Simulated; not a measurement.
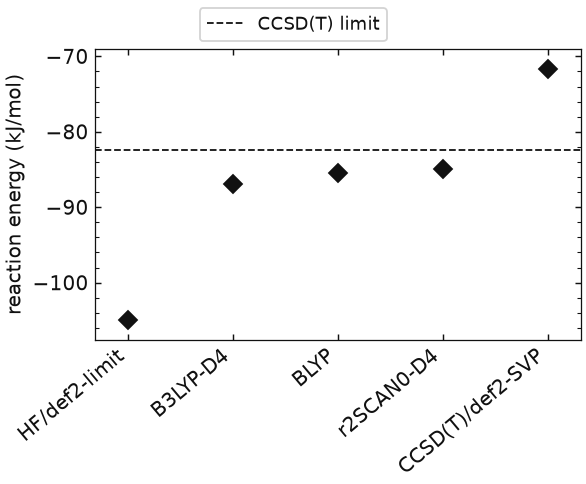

Electronic reaction energy of CH₇GeNSi ([SiH3][CH]1[NH][GeH2]1) + CH₅BOS (CSBO) → CH₇BOSSi (CSBO[SiH3]) + CH₅GeN ([CH2]1[NH][GeH2]1) (SMILES in brackets) at several levels (functionals in def2-TZVPP unless a basis is named), isolated molecules at PBE0-D4 triple-zeta geometries, minima by their frequencies, no zero-point or thermal terms. The line is frozen-core CCSD(T) at the basis limit (MP2 extrapolated from triple and quadruple zeta, plus CCSD(T) less MP2 in a smaller set). No dispersion term is added to BLYP. The distance of CCSD(T)/def2-SVP to the limit includes basis error.

Q: Which level comes closest to the line (CCSD(T) limit), and which misses most?

A: Closest r2SCAN0-D4 (−84.9 kJ/mol), against −82.4 kJ/mol; farthest HF/def2-limit (−104.9 kJ/mol).

Q: Give the values.

A:
```tsv
level	kJ/mol	less CCSD(T) limit
HF/def2-limit	−104.9	−22.5
B3LYP-D4	−86.9	−4.5
BLYP	−85.5	−3.1
r2SCAN0-D4	−84.9	−2.4
CCSD(T)/def2-SVP	−71.6	10.8
CCSD(T) limit	−82.4	0.0
```

Caveats: no scalar relativity up to krypton; outer-core shells are correlated without core-valence functions, which makes the correlated values less sure; one conformer of each flexible molecule.
